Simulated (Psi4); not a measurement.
# Excited-state calculation of ClF

- system: ClF (chlorine monofluoride), SMILES FCl
- method: TDA (wB97X)/def2-TZVP, RKS (Psi4 1.11)

The geometry comes from this level: PBE0-D4/def2-TZVP.

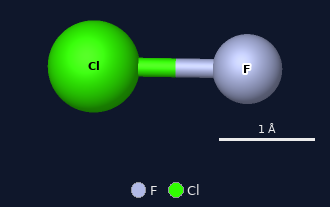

The input geometry (ball-and-stick view, seen at a tilt). Bond lengths as drawn: Cl–F 1.62 Å.

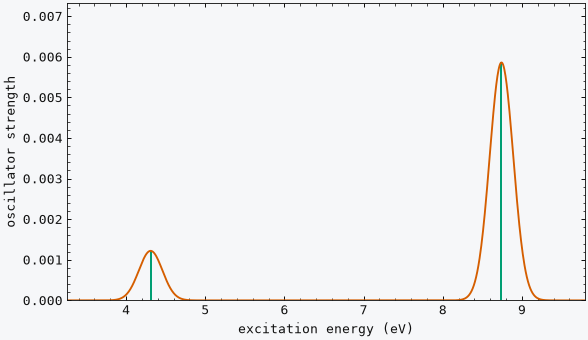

Computed excitations as sticks (degenerate states added up, dark ones marked on the axis), with a Gaussian envelope of 0.35 eV full width at half maximum, scaled to the tallest. Of the 3 states the lowest lies at 4.31 eV (f = 0.001); the strongest line is at 8.74 eV, or 142 nm (f = 0.006).

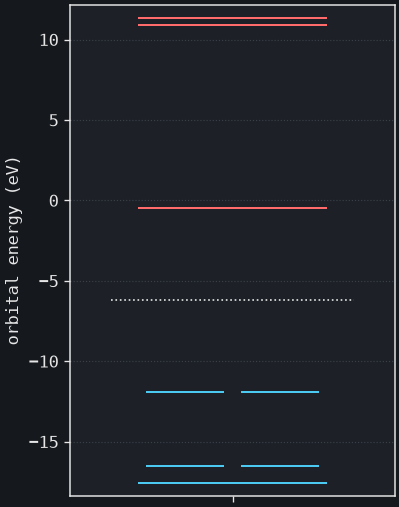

Orbital energies near the frontier; the dotted line parts filled from empty levels, and levels within 0.02 eV of each other stand side by side. Highest filled −11.92 eV, lowest empty −0.49 eV, 11.43 eV apart.

These pictures come from the run below.

**Input file (clf.inp)**
```python
memory 1.6 GB

molecule molecule1 {
  0 1
  F      0.000000     0.000000     0.031290
  Cl     0.000000     0.000000     1.650960
  units angstrom
  symmetry c1
}

set {
  basis                def2-TZVP
  puream               true
  scf_type             pk
  dft_radial_points    99
  dft_spherical_points 590
  save_jk              true
}

from psi4.driver.procrouting.response.scf_response import tdscf_excitations
result, w = energy("wb97x", return_wfn=True)
states = tdscf_excitations(w, states=3, tda=True)
```

Launch command:
```bash
psi4 -i clf.inp -o clf.out -n 1
```

**Log**
```
Psi4 1.11 release

   => Loading Basis Set <=

    Name: DEF2-TZVP
    Role: ORBITAL
    Keyword: BASIS

         ---------------------------------------------------------
                                   SCF
                              RKS Reference
                        1 Threads,   1525 MiB Core
         ---------------------------------------------------------

  ==> Geometry <==

    Molecular point group: c1
    Full point group: C_inf_v

    Geometry (in Angstrom), charge = 0, multiplicity = 1:

       Center              X                  Y                   Z               Mass
    ------------   -----------------  -----------------  -----------------  -----------------
         F            0.000000000000     0.000000000000    -1.049488263521    18.998403162730
         CL           0.000000000000     0.000000000000     0.570181736479    34.968852682000

  Running in c1 symmetry.

  Rotational constants: A = ************  B =      0.52201  C =      0.52201 [cm^-1]
  Rotational constants: A = ************  B =  15649.33817  C =  15649.33817 [MHz]
  Nuclear repulsion =   49.988030421326577

  Charge       = 0
  Multiplicity = 1
  Electrons    = 26
  Nalpha       = 13
  Nbeta        = 13

  ==> Algorithm <==

  SCF Algorithm Type is PK.
  DIIS enabled.
  MOM disabled.
  Fractional occupation disabled.
  Guess Type is SAD.
  Energy threshold   = 1.00e-06
  Density threshold  = 1.00e-06
  Integral threshold = 1.00e-12

  ==> Primary Basis <==

  Basis Set: DEF2-TZVP
    Blend: DEF2-TZVP
    Number of shells: 24
    Number of basis functions: 68
    Number of Cartesian functions: 78
    Spherical Harmonics?: true
    Max angular momentum: 3

  ==> DFT Potential <==

   => LibXC <=

    Version 7.1.2

   => Composite Functional: WB97X <=

    wB97X Hyb-GGA Exchange-Correlation Functional

    Deriv               =              1
    GGA                 =           TRUE
    Meta                =          FALSE

    Exchange Hybrid     =           TRUE
    MP2 Hybrid          =          FALSE

   => Exchange-Correlation Functionals <=

    1.0000   wB97X range-separated functional

   => Exact (HF) Exchange <=

    0.8423            HF,LR [omega = 0.3000]
    0.1577               HF

   => LibXC Density Thresholds  <==

    XC_HYB_GGA_XC_WB97X:  1.00E-14

   => Molecular Quadrature <=

    Radial Scheme          =       TREUTLER
    Pruning Scheme         =           NONE
    Nuclear Scheme         =       TREUTLER

    Blocking Scheme        =         OCTREE
    BS radius alpha        =              1
    Pruning alpha          =              1
    Radial Points          =             99
    Spherical Points       =            590
    Total Points           =         109265
    Total Blocks           =            886
    Max Points             =            256
    Max Functions          =             67
    Weights Tolerance      =       1.00E-15

  ==> Integral Setup <==

  Using in-core PK algorithm.
   Calculation information:
      Number of atoms:                   2
      Number of AO shells:              24
      Number of primitives:             47
      Number of atomic orbitals:        78
      Number of basis functions:        68

      Integral cutoff                 1.00e-12
      Number of threads:                 1

  Performing in-core PK
  Using 8259093 doubles for integral storage.
  We computed 43152 shell quartets total.
  Whereas there are 45150 unique shell quartets.

  Computing range-separated integrals for PK
  We computed 43152 wK shell quartets total.
  Whereas there are 45150 wK unique shell quartets.

  ==> DiskJK: Disk-Based J/K Matrices <==

    J tasked:                  Yes
    K tasked:                  Yes
    wK tasked:                 Yes
    Omega:               3.000E-01
    Memory [MiB]:              957
    Schwarz Cutoff:          1E-12

  Cached 100.0% of DFT collocation blocks in 0.183 [GiB].

  Minimum eigenvalue in the overlap matrix is 8.6648728663E-03.
  Reciprocal condition number of the overlap matrix is 2.2771430171E-03.
    Using symmetric orthogonalization.

  ==> Pre-Iterations <==

  SCF Guess: Superposition of Atomic Densities via on-the-fly atomic UHF (no occupation information).

   -------------------------
    Irrep   Nso     Nmo
   -------------------------
     A         68      68
   -------------------------
    Total      68      68
   -------------------------

  ==> Iterations <==

                        Total Energy        Delta E     RMS |[F,P]|

   @RKS iter SAD:  -559.75851463249728   -5.59759e+02   0.00000e+00
   @RKS iter   1:  -559.96560714768293   -2.07093e-01   4.47861e-03 ADIIS/DIIS
   @RKS iter   2:  -559.98104460455090   -1.54375e-02   2.88459e-03 ADIIS/DIIS
   @RKS iter   3:  -559.98916951328954   -8.12491e-03   1.06316e-03 ADIIS/DIIS
   @RKS iter   4:  -559.99057685617572   -1.40734e-03   1.22819e-04 ADIIS/DIIS
   @RKS iter   5:  -559.99061958957952   -4.27334e-05   3.89398e-05 DIIS
   @RKS iter   6:  -559.99062333381096   -3.74423e-06   7.53282e-06 DIIS
   @RKS iter   7:  -559.99062359855282   -2.64742e-07   1.93871e-06 DIIS
   @RKS iter   8:  -559.99062361311917   -1.45664e-08   4.78447e-07 DIIS
  Energy and wave function converged.

  ==> Post-Iterations <==

   Electrons on quadrature grid:
      Ntotal   =   25.9999997787 ; deviation = -2.213e-07

    Orbital Energies [Eh]
    ---------------------

    Doubly Occupied:

       1A   -101.581148     2A    -24.794433     3A     -9.624747
       4A     -7.392741     5A     -7.373313     6A     -7.373313
       7A     -1.372684     8A     -0.961487     9A     -0.646599
      10A     -0.607125    11A     -0.607125    12A     -0.438063
      13A     -0.438063

    Virtual:

      14A     -0.017944    15A      0.401236    16A      0.417714
      17A      0.417714    18A      0.492517    19A      0.492517
      20A      0.498998    21A      0.498998    22A      0.538323
      23A      0.571174    24A      0.718805    25A      0.718805
      26A      0.782356    27A      1.038707    28A      1.775336
      29A      1.775336    30A      1.809857    31A      1.809857
      32A      1.850809    33A      1.850809    34A      1.855838
      35A      1.948718    36A      1.948719    37A      2.156398
      38A      2.156398    39A      2.250513    40A      2.265799
      41A      2.265800    42A      2.266235    43A      2.266235
      44A      2.446356    45A      2.759047    46A      2.759047
      47A      2.889451    48A      3.326218    49A      3.326218
      50A      3.684243    51A      4.417315    52A      6.925894
      53A      6.925895    54A      6.941212    55A      6.941212
      56A      7.008772    57A      7.008772    58A      7.036584
      59A      8.315758    60A      8.315761    61A      8.536220
      62A      8.536220    63A      8.939169    64A     10.719107
      65A     10.719107    66A     10.921150    67A     24.097502
      68A     56.515268

    Final Occupation by Irrep:
              A
    DOCC [    13 ]
    NA   [    13 ]
    NB   [    13 ]

  @RKS Final Energy:  -559.99062361311917

   => Energetics <=

    Nuclear Repulsion Energy =             49.9880304213265774
    One-Electron Energy =                -873.6929285008645820
    Two-Electron Energy =                 292.9077446047249396
    DFT Exchange-Correlation Energy =     -29.1934701383060506
    Empirical Dispersion Energy =           0.0000000000000000
    VV10 Nonlocal Energy =                  0.0000000000000000
    Total Energy =                       -559.9906236131190553

Computation Completed

Properties will be evaluated at   0.000000,   0.000000,   0.000000 [a0]

Properties computed using the SCF density matrix

 Multipole Moments:

 ------------------------------------------------------------------------------------
     Multipole            Electronic (a.u.)      Nuclear  (a.u.)        Total (a.u.)
 ------------------------------------------------------------------------------------

 L = 1.  Multiply by 2.5417464519 to convert [e a0] to [Debye]
 Dipole X            :          0.0000000            0.0000000            0.0000000
 Dipole Y            :          0.0000000            0.0000000            0.0000000
 Dipole Z            :         -0.0933933            0.4680760            0.3746827
 Magnitude           :                                                    0.3746827

 ------------------------------------------------------------------------------------

	total time  =          4 seconds =       0.07 minutes

******************************************************************************************
**********                               WARNING                                **********
**********       The names of excited state variables changed between 1.5       **********
**********     and 1.6. For a quick solution, remove the symmetry specifier     **********
**********   from the variable name. For full details, see 'Notes on Psivars'   **********
**********                        in the documentation.                         **********
******************************************************************************************

         ---------------------------------------------------------
                         TDSCF excitation energies
         ---------------------------------------------------------

  ==> Options <==

     Residual threshold  : 1.0000e-04
     Initial guess       : denominators
     Reference           : RHF
     Solver type         : TDA (Davidson)

  ==> Requested Excitations <==

      3 singlet states with A symmetry

  ==> Seeking the lowest 3 singlet states with A symmetry

                         Generalized Davidson Solver

  ==> Options <==

    Max number of iterations        = 60
    Eigenvector tolerance           = 1.0000e-04
    Max number of expansion vectors = 600

  => Iterations <=
                           Max[D[value]]     Max[|R|]   # vectors
  DavidsonSolver iter   1:   3.26527e-01  1.00151e-01     12
  DavidsonSolver iter   2:   5.28520e-03  2.19824e-02     15
  DavidsonSolver iter   3:   1.26878e-04  2.90451e-03     18
  DavidsonSolver iter   4:   2.94569e-06  4.83983e-04     21
  DavidsonSolver iter   5:   6.50486e-08  6.04239e-05     24      Converged

******************************************************************************************
**********                               WARNING                                **********
**********  Length-gauge rotatory strengths are **NOT** gauge-origin invariant  **********
******************************************************************************************

                                    Excitation Energy         Total Energy        Oscillator Strength             Rotatory Strength
     #   Sym: GS->ES (Trans)        au              eV              au          au (length)    au (velocity)    au (length)    au (velocity)
    ---- -------------------- --------------- --------------- --------------- --------------- --------------- --------------- ---------------
     1        A->A (1 A)       0.15836         4.30919        -559.83226       0.0006          0.0376         -0.0000         -0.0000
     2        A->A (1 A)       0.15836         4.30919        -559.83226       0.0006          0.0376          0.0000          0.0000
     3        A->A (1 A)       0.32122         8.74094        -559.66940       0.0059          0.0023          0.0000          0.0000

Contributing excitations
Only contributions with abs(coeff) > 1.00e-01 will be printed:

Excited State    1 (1 A):   0.15836 au   287.72 nm f = 0.0006
  Sums of squares: Xssq =  1.000000e+00
     13a  ->  14a     0.995969 (99.195%)

Excited State    2 (1 A):   0.15836 au   287.72 nm f = 0.0006
  Sums of squares: Xssq =  1.000000e+00
     12a  ->  14a    -0.995969 (99.195%)

Excited State    3 (1 A):   0.32122 au   141.84 nm f = 0.0059
  Sums of squares: Xssq =  1.000000e+00
     11a  ->  14a    -0.993728 (98.750%)

******************************************************************************************
**********                               WARNING                                **********
**********       The names of excited state variables changed between 1.5       **********
**********     and 1.6. For a quick solution, remove the symmetry specifier     **********
**********   from the variable name. For full details, see 'Notes on Psivars'   **********
**********                        in the documentation.                         **********
******************************************************************************************

    Psi4 run time: 0:00:10.94
```

**Summary**

```csv
quantity,value
outcome,converged
total energy,−559.990624 hartree
basis functions,68
HOMO,−11.92 eV
LUMO,−0.49 eV
dipole moment,0.95 D
lowest excitation,4.31 eV
hardware,"1 thread of Intel Xeon @ 2.50GHz (Skylake/Cascade Lake), 16 GiB of memory available, shared host"
wall time,13 s
peak memory,0.47 GiB
```
